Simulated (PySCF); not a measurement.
# C₄H₇NSi: core binding energies at several levels of theory, part 3 of 4

PySCF 2.14.0. Atoms count from 0. Earlier steps stand in the parts before.

### 7 Core-electron binding energies: HF, X2C

Job settings and geometry (Å):

```
{"job": {"kind": "xps", "xc": "HF"}, "charge": 0, "multiplicity": 1}
N     -2.866804    -0.293575     1.389837
C     -1.970381    -0.169329     0.666918
C     -0.811841    -0.011266    -0.204653
C     -0.032756     1.330606    -0.053108
Si     1.533682     0.349586    -0.495206
C      0.340583    -1.036330     0.018390
H     -1.171090    -0.098111    -1.243784
H     -0.402198     2.164918    -0.663641
H     -0.010406     1.645871     1.001982
H      1.853846     0.361441    -1.954237
H      2.784115     0.566699     0.290274
H      0.248909    -1.985571    -0.525610
H      0.451889    -1.256279     1.092153
```

With the program's defaults for keys left out, this is: delta-SCF UKS HF, pcX-2 on the ionised atom, pcseg-1 elsewhere, spin-free X2C.

Output:

```text
ground state, core basis on atom 0 (N), 154 functions
  cycle   1  E = -499.36671982  |g| = 6.01e-01
  cycle   2  E = -499.43167165  |g| = 5.12e-01
  cycle   3  E = -499.48710501  |g| = 8.16e-02
  cycle   4  E = -499.48971743  |g| = 2.07e-02
  cycle   5  E = -499.48985914  |g| = 5.91e-03
  cycle   6  E = -499.48987400  |g| = 2.32e-03
  cycle   7  E = -499.48987585  |g| = 5.92e-04
  cycle   8  E = -499.48987597  |g| = 1.30e-04
  E(ground) = -499.48987597 Eh
hole in N 1s of atom 0
  cycle   1  E = -483.91614176  |g| = 1.82e+00
  cycle   2  E = -484.19720723  |g| = 1.21e+00
  cycle   3  E = -484.60069485  |g| = 2.11e-01
  cycle   4  E = -484.61763998  |g| = 5.68e-02
  cycle   5  E = -484.61973094  |g| = 2.57e-02
  cycle   6  E = -484.62140255  |g| = 1.96e-02
  cycle   7  E = -484.62291128  |g| = 1.43e-02
  cycle   8  E = -484.62418567  |g| = 6.77e-03
  cycle   9  E = -484.62429710  |g| = 1.24e-03
  cycle  10  E = -484.62430004  |g| = 5.06e-04
  cycle  11  E = -484.62430046  |g| = 2.28e-04
  E(ion) = -484.62430046 Eh   <S^2> = 0.9264   hole on atom = 1.000   binding energy = 404.513 eV
ground state, core basis on atom 1 (C), 154 functions
  cycle   1  E = -499.48244437  |g| = 3.34e-02
  cycle   2  E = -499.48253624  |g| = 1.93e-02
  cycle   3  E = -499.48260697  |g| = 6.43e-03
  cycle   4  E = -499.48261582  |g| = 3.95e-04
  E(ground) = -499.48261582 Eh
hole in C 1s of atom 1
  cycle   1  E = -488.20931340  |g| = 1.49e+00
  cycle   2  E = -488.39844728  |g| = 9.99e-01
  cycle   3  E = -488.70442498  |g| = 3.07e-01
  cycle   4  E = -488.74024594  |g| = 6.30e-02
  cycle   5  E = -488.74311049  |g| = 3.03e-02
  cycle   6  E = -488.74498696  |g| = 2.90e-02
  cycle   7  E = -488.74744884  |g| = 2.84e-02
  cycle   8  E = -488.75126321  |g| = 2.74e-02
  cycle   9  E = -488.73523433  |g| = 1.05e-01
  cycle  10  E = -488.76075209  |g| = 1.10e-02
  cycle  11  E = -488.76160448  |g| = 1.90e-03
  cycle  12  E = -488.76160910  |g| = 6.20e-04
  cycle  13  E = -488.76160498  |g| = 1.09e-03
  cycle  14  E = -488.76161047  |g| = 2.14e-04
  E(ion) = -488.76161047 Eh   <S^2> = 1.3466   hole on atom = 1.000   binding energy = 291.733 eV
ground state, core basis on atom 2 (C), 154 functions
  cycle   1  E = -499.48120625  |g| = 3.22e-02
  cycle   2  E = -499.48135792  |g| = 7.70e-03
  cycle   3  E = -499.48137129  |g| = 3.72e-03
  cycle   4  E = -499.48137492  |g| = 9.75e-04
  cycle   5  E = -499.48137518  |g| = 4.09e-04
  E(ground) = -499.48137518 Eh
hole in C 1s of atom 2
  cycle   1  E = -488.18049314  |g| = 1.51e+00
  cycle   2  E = -488.46902411  |g| = 8.84e-01
  cycle   3  E = -488.73094545  |g| = 1.84e-01
  cycle   4  E = -488.74298951  |g| = 8.07e-02
  cycle   5  E = -488.74598356  |g| = 1.95e-02
  cycle   6  E = -488.74650866  |g| = 1.13e-02
  cycle   7  E = -488.74684767  |g| = 5.34e-03
  cycle   8  E = -488.74693715  |g| = 2.92e-03
  cycle   9  E = -488.74696589  |g| = 2.58e-03
  cycle  10  E = -488.74699275  |g| = 2.44e-03
  cycle  11  E = -488.74705706  |g| = 2.11e-03
  cycle  12  E = -488.74716638  |g| = 1.34e-03
  cycle  13  E = -488.74720910  |g| = 6.66e-04
  cycle  14  E = -488.74721416  |g| = 2.42e-04
  E(ion) = -488.74721416 Eh   <S^2> = 0.8225   hole on atom = 1.000   binding energy = 292.091 eV
ground state, core basis on atom 3 (C), 154 functions
  cycle   1  E = -499.47899321  |g| = 2.80e-02
  cycle   2  E = -499.47908631  |g| = 6.71e-03
  cycle   3  E = -499.47909400  |g| = 4.29e-03
  cycle   4  E = -499.47909817  |g| = 8.87e-04
  cycle   5  E = -499.47909838  |g| = 2.25e-04
  E(ground) = -499.47909838 Eh
hole in C 1s of atom 3
  cycle   1  E = -488.23354789  |g| = 1.50e+00
  cycle   2  E = -488.56764974  |g| = 8.30e-01
  cycle   3  E = -488.79982621  |g| = 1.15e-01
  cycle   4  E = -488.80537428  |g| = 3.48e-02
  cycle   5  E = -488.80607972  |g| = 1.90e-02
  cycle   6  E = -488.80656955  |g| = 1.04e-02
  cycle   7  E = -488.80684512  |g| = 4.29e-03
  cycle   8  E = -488.80689223  |g| = 1.78e-03
  cycle   9  E = -488.80690029  |g| = 1.18e-03
  cycle  10  E = -488.80690440  |g| = 1.05e-03
  cycle  11  E = -488.80691038  |g| = 9.34e-04
  cycle  12  E = -488.80692104  |g| = 7.55e-04
  cycle  13  E = -488.80692989  |g| = 5.93e-04
  cycle  14  E = -488.80693656  |g| = 4.03e-04
  E(ion) = -488.80693656 Eh   <S^2> = 0.7941   hole on atom = 1.000   binding energy = 290.404 eV
ground state, core basis on atom 4 (Si), 165 functions
  cycle   1  E = -499.54551627  |g| = 7.31e-02
  cycle   2  E = -499.54572446  |g| = 7.93e-03
  cycle   3  E = -499.54573713  |g| = 3.00e-03
  cycle   4  E = -499.54573965  |g| = 8.39e-04
  cycle   5  E = -499.54573994  |g| = 3.77e-04
  E(ground) = -499.54573994 Eh
hole in Si 1s of atom 4
  cycle   1  E = -430.58833370  |g| = 4.32e+00
  cycle   2  E = -431.53340381  |g| = 1.02e+00
  cycle   3  E = -431.64191491  |g| = 9.32e-02
  cycle   4  E = -431.64490489  |g| = 2.08e-02
  cycle   5  E = -431.64515072  |g| = 6.20e-03
  cycle   6  E = -431.64519769  |g| = 4.35e-03
  cycle   7  E = -431.64521678  |g| = 2.16e-03
  cycle   8  E = -431.64523059  |g| = 1.12e-03
  cycle   9  E = -431.64523518  |g| = 4.92e-04
  E(ion) = -431.64523518 Eh   <S^2> = 0.7556   hole on atom = 1.000   binding energy = 1847.667 eV
hole in Si 2p of atom 4
  cycle   1  E = -495.30029769  |g| = 1.21e+00
  cycle   2  E = -495.58823209  |g| = 4.13e-01
  cycle   3  E = -495.62424743  |g| = 3.48e-02
  cycle   4  E = -495.62507565  |g| = 1.57e-02
  cycle   5  E = -495.62530789  |g| = 9.01e-03
  cycle   6  E = -495.62541498  |g| = 5.92e-03
  cycle   7  E = -495.62549872  |g| = 3.00e-03
  cycle   8  E = -495.62553356  |g| = 1.10e-03
  cycle   9  E = -495.62553751  |g| = 4.22e-04
  E(ion) = -495.62553751 Eh   <S^2> = 0.7680   hole on atom = 1.002   binding energy = 106.674 eV
  2p3/2 = 106.482 eV   2p1/2 = 107.076 eV
```

Run time: 45 s. Hardware: 1 thread of Arm Neoverse N1, shared host; peak memory 0.62 GiB.

The holes in one table. −ε is the ground-state orbital energy:

| hole | stands for | environment | ΔSCF (eV; 2p as the shell's mean) | −ε (eV) | ⟨S²⟩ |
| --- | --- | --- | --- | --- | --- |
| N1s on N0 | N0 | nitrile nitrogen | 404.51 (doubtful) | 423.8 | 0.926 |
| C1s on C1 | C1 | nitrile carbon | 291.73 (doubtful) | 306.8 | 1.347 |
| C1s on C2 | C2 | sp3 CH α to a nitrile | 292.09 | 307.5 | 0.823 |
| C1s on C3 | C3, C5 | sp3 CH2 bonded to Si | 290.40 | 306.0 | 0.794 |
| Si1s on Si4 | Si4 | silicon bonded to 2 C, 2 H, in a 4-membered ring | 1847.67 | 1876.4 | 0.756 |
| Si2p on Si4 | Si4 | silicon bonded to 2 C, 2 H, in a 4-membered ring | 106.68 | 115.5 | 0.768 |

Each hole run stands for the others of its class of like atoms.

Doubtful: the ion did not converge, its hole moved, or its ⟨S²⟩ is well above 0.75.

With the spin-orbit splitting: Si4 2p3/2 106.48, 2p1/2 107.08 eV. The table gives each 2p level as the mean over the whole 2p shell (two parts 2p3/2, one part 2p1/2), which differs a little from the single hole in the log.

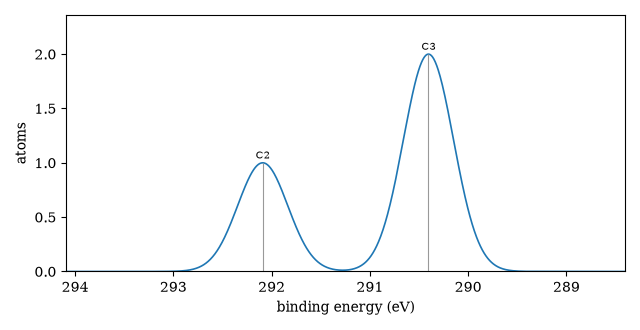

The C1s photoelectron lines, weighted by the number of atoms. Only 3 of the 4 C atoms are covered by sound results. Lines are broadened to a width of 0.60 eV (Gaussian).

### 8 X-ray photoelectron lines: SCAN, X2C

Settings changed since step 7:

```diff
@@ -1,2 +1,2 @@
-{"job": {"kind": "xps", "xc": "HF"}, "charge": 0, "multiplicity": 1}
+{"job": {"kind": "xps", "basis": "pcX-1"}, "charge": 0, "multiplicity": 1}
 N     -2.866804    -0.293575     1.389837
```

Level: delta-SCF UKS SCAN, pcX-1 on the ionised atom, pcseg-1 elsewhere, spin-free X2C.

Output:

```text
ground state, core basis on atom 0 (N), 133 functions
  cycle   1  E = -501.24124225  |g| = 5.37e-01
  cycle   2  E = -501.05544953  |g| = 1.03e+00
  cycle   3  E = -501.29441025  |g| = 3.07e-01
  cycle   4  E = -501.31562122  |g| = 6.21e-02
  cycle   5  E = -501.31662922  |g| = 1.68e-02
  cycle   6  E = -501.31669289  |g| = 4.33e-03
  cycle   7  E = -501.31669724  |g| = 1.42e-03
  cycle   8  E = -501.31669713  |g| = 4.33e-04
  E(ground) = -501.35677956 Eh
hole in N 1s of atom 0
  cycle   1  E = -485.74092670  |g| = 1.84e+00
  cycle   2  E = -482.37635599  |g| = 2.78e+00
  cycle   3  E = -485.96910781  |g| = 8.69e-01
  cycle   4  E = -486.25601502  |g| = 6.70e-01
  cycle   5  E = -486.40402739  |g| = 2.98e-01
  cycle   6  E = -486.43872303  |g| = 6.76e-02
  cycle   7  E = -486.44145417  |g| = 2.03e-02
  cycle   8  E = -486.44176804  |g| = 8.48e-03
  cycle   9  E = -486.44186397  |g| = 4.90e-03
  cycle  10  E = -486.44190807  |g| = 2.54e-03
  cycle  11  E = -486.44191419  |g| = 1.22e-03
  cycle  12  E = -486.44191666  |g| = 2.17e-04
  E(ion) = -486.48209467 Eh   <S^2> = 0.8055   hole on atom = 1.000   binding energy = 404.761 eV
ground state, core basis on atom 1 (C), 133 functions
  cycle   1  E = -501.31234555  |g| = 7.61e-02
  cycle   2  E = -501.30216466  |g| = 2.25e-01
  cycle   3  E = -501.31353168  |g| = 1.13e-02
  cycle   4  E = -501.31355560  |g| = 5.39e-03
  cycle   5  E = -501.31356494  |g| = 1.04e-03
  cycle   6  E = -501.31356499  |g| = 3.16e-04
  E(ground) = -501.35711329 Eh
hole in C 1s of atom 1
  cycle   1  E = -490.04005864  |g| = 1.50e+00
  cycle   2  E = -484.32420541  |g| = 2.87e+00
  cycle   3  E = -486.04036812  |g| = 1.82e+00
  cycle   4  E = -490.08534496  |g| = 1.06e+00
  cycle   5  E = -490.45920965  |g| = 4.04e-01
  cycle   6  E = -490.56512080  |g| = 2.01e-01
  cycle   7  E = -490.58071301  |g| = 7.98e-02
  cycle   8  E = -490.58447833  |g| = 1.66e-02
  cycle   9  E = -490.58467389  |g| = 7.66e-03
  cycle  10  E = -490.58474553  |g| = 4.55e-03
  cycle  11  E = -490.58479102  |g| = 3.02e-03
  cycle  12  E = -490.58481741  |g| = 9.51e-04
  cycle  13  E = -490.58481973  |g| = 2.48e-04
  E(ion) = -490.62649188 Eh   <S^2> = 0.8142   hole on atom = 1.000   binding energy = 291.995 eV
ground state, core basis on atom 2 (C), 133 functions
  cycle   1  E = -501.31545063  |g| = 5.28e-02
  cycle   2  E = -501.31300628  |g| = 1.15e-01
  cycle   3  E = -501.31584910  |g| = 2.87e-02
  cycle   4  E = -501.31603590  |g| = 4.59e-03
  cycle   5  E = -501.31604134  |g| = 1.58e-03
  cycle   6  E = -501.31604182  |g| = 3.01e-04
  E(ground) = -501.35727077 Eh
hole in C 1s of atom 2
  cycle   1  E = -490.00547400  |g| = 1.52e+00
  cycle   2  E = -488.55216608  |g| = 2.30e+00
  cycle   3  E = -490.20436598  |g| = 8.97e-01
  cycle   4  E = -490.39962971  |g| = 6.15e-01
  cycle   5  E = -490.57261090  |g| = 9.80e-02
  cycle   6  E = -490.57655195  |g| = 1.91e-02
  cycle   7  E = -490.57676246  |g| = 6.09e-03
  cycle   8  E = -490.57679783  |g| = 2.58e-03
  cycle   9  E = -490.57681255  |g| = 1.48e-03
  cycle  10  E = -490.57681753  |g| = 8.87e-04
  cycle  11  E = -490.57681924  |g| = 5.15e-04
  cycle  12  E = -490.57681957  |g| = 2.53e-04
  E(ion) = -490.61705387 Eh   <S^2> = 0.7721   hole on atom = 1.000   binding energy = 292.256 eV
ground state, core basis on atom 3 (C), 133 functions
  cycle   1  E = -501.31438502  |g| = 4.20e-02
  cycle   2  E = -501.31397709  |g| = 5.68e-02
  cycle   3  E = -501.31474789  |g| = 9.94e-03
  cycle   4  E = -501.31474712  |g| = 1.02e-02
  cycle   5  E = -501.31476951  |g| = 1.75e-03
  cycle   6  E = -501.31477091  |g| = 2.89e-04
  E(ground) = -501.35614524 Eh
hole in C 1s of atom 3
  cycle   1  E = -490.05597027  |g| = 1.51e+00
  cycle   2  E = -489.14013593  |g| = 1.94e+00
  cycle   3  E = -490.49444588  |g| = 5.55e-01
  cycle   4  E = -490.42872391  |g| = 6.54e-01
  cycle   5  E = -490.63093663  |g| = 9.25e-02
  cycle   6  E = -490.63474384  |g| = 2.50e-02
  cycle   7  E = -490.63507050  |g| = 6.11e-03
  cycle   8  E = -490.63509003  |g| = 3.06e-03
  cycle   9  E = -490.63509754  |g| = 1.13e-03
  cycle  10  E = -490.63509853  |g| = 5.00e-04
  E(ion) = -490.67552940 Eh   <S^2> = 0.7691   hole on atom = 1.000   binding energy = 290.634 eV
ground state, core basis on atom 4 (Si), 145 functions
  cycle   1  E = -501.41138855  |g| = 1.82e-01
  cycle   2  E = -501.41099632  |g| = 5.75e-02
  cycle   3  E = -501.41022314  |g| = 7.71e-02
  cycle   4  E = -501.41161191  |g| = 2.93e-02
  cycle   5  E = -501.41179737  |g| = 6.74e-03
  cycle   6  E = -501.41180692  |g| = 4.43e-04
  E(ground) = -501.41207048 Eh
hole in Si 1s of atom 4
  cycle   1  E = -432.47033495  |g| = 4.35e+00
  cycle   2  E = -432.00844951  |g| = 2.32e+00
  cycle   3  E = -431.73686067  |g| = 1.73e+00
  cycle   4  E = -433.42452613  |g| = 4.66e-01
  cycle   5  E = -433.31340714  |g| = 6.70e-01
  cycle   6  E = -433.52627849  |g| = 1.17e-01
  cycle   7  E = -433.53249211  |g| = 3.16e-02
  cycle   8  E = -433.53300359  |g| = 1.11e-02
  cycle   9  E = -433.53306949  |g| = 2.98e-03
  cycle  10  E = -433.53307255  |g| = 1.00e-03
  cycle  11  E = -433.53307426  |g| = 2.53e-04
  E(ion) = -433.54151247 Eh   <S^2> = 0.7525   hole on atom = 1.000   binding energy = 1846.852 eV
hole in Si 2p of atom 4
  cycle   1  E = -497.12707928  |g| = 1.23e+00
  cycle   2  E = -496.73071564  |g| = 1.26e+00
  cycle   3  E = -497.32109968  |g| = 4.77e-01
  cycle   4  E = -497.40366468  |g| = 3.31e-01
  cycle   5  E = -497.44322446  |g| = 1.43e-01
  cycle   6  E = -497.45342522  |g| = 1.69e-02
  cycle   7  E = -497.45355369  |g| = 7.69e-03
  cycle   8  E = -497.45358323  |g| = 2.04e-03
  cycle   9  E = -497.45358538  |g| = 6.91e-04
  cycle  10  E = -497.45358561  |g| = 2.35e-04
  E(ion) = -497.46513467 Eh   <S^2> = 0.7520   hole on atom = 1.002   binding energy = 107.402 eV
  2p3/2 = 107.202 eV   2p1/2 = 107.822 eV
```

Run time: 52 s. Hardware: 1 thread of Arm Neoverse N1, shared host; peak memory 0.5 GiB.

The holes in one table. −ε is the ground-state orbital energy:

| hole | stands for | environment | ΔSCF (eV; 2p as the shell's mean) | −ε (eV) | ⟨S²⟩ |
| --- | --- | --- | --- | --- | --- |
| N1s on N0 | N0 | nitrile nitrogen | 404.76 | 385.6 | 0.805 |
| C1s on C1 | C1 | nitrile carbon | 292.00 | 274.4 | 0.814 |
| C1s on C2 | C2 | sp3 CH α to a nitrile | 292.26 | 275.4 | 0.772 |
| C1s on C3 | C3, C5 | sp3 CH2 bonded to Si | 290.63 | 274.0 | 0.769 |
| Si1s on Si4 | Si4 | silicon bonded to 2 C, 2 H, in a 4-membered ring | 1846.85 | 1793.8 | 0.752 |
| Si2p on Si4 | Si4 | silicon bonded to 2 C, 2 H, in a 4-membered ring | 107.41 | 96.7 | 0.752 |

Each hole run stands for the others of its class of like atoms.

With the spin-orbit splitting: Si4 2p3/2 107.20, 2p1/2 107.82 eV. The table gives each 2p level as the mean over the whole 2p shell (two parts 2p3/2, one part 2p1/2), which differs a little from the single hole in the log.

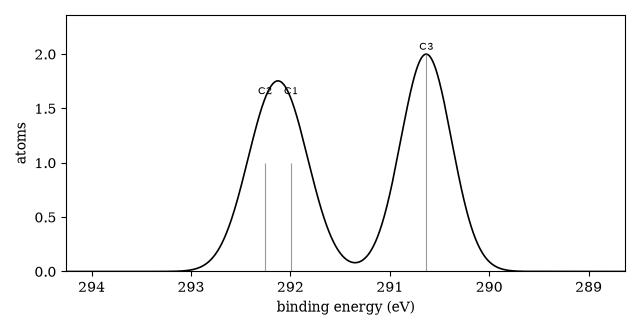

The C1s photoelectron lines, weighted by the number of atoms. Lines are broadened to a width of 0.60 eV (Gaussian).

(Part 3 of 4 ends here.)
